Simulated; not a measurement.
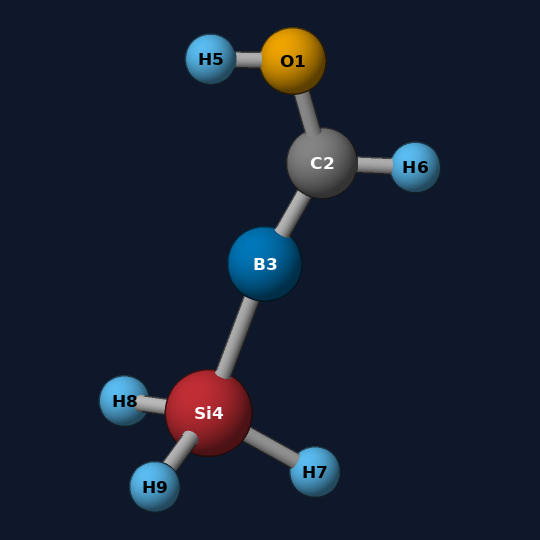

The questions are on Mulliken charges. The geometry was computed by an optimisation with PBE0-D4/def2-TZVP. No frequency run is at hand to confirm it as a minimum. Properties computed with RKS PBE0-D4/def2-TZVP.

Q: Which atom carries the highest charge (most positive or least negative)?

A: H5 (0.32 e).

Q: And the lowest?

A: O1 (−0.38 e).

Give the Mulliken charges atom by atom.

```tsv
atom	value (e)
O1	−0.38
C2	0.08
B3	−0.14
Si4	0.01
H5	0.32
H6	0.14
H7	−0.01
H8	−0.01
H9	−0.01
```

Mulliken values depend strongly on the basis set and can even reverse the polarity of a bond.

Time and hardware: a run of the PBE0-D4/def2-TZVP calculation behind this (9 atoms in its input) took 28 s (wall time) on 2 threads of Arm Neoverse V2. The host was shared, and the program was a development build.
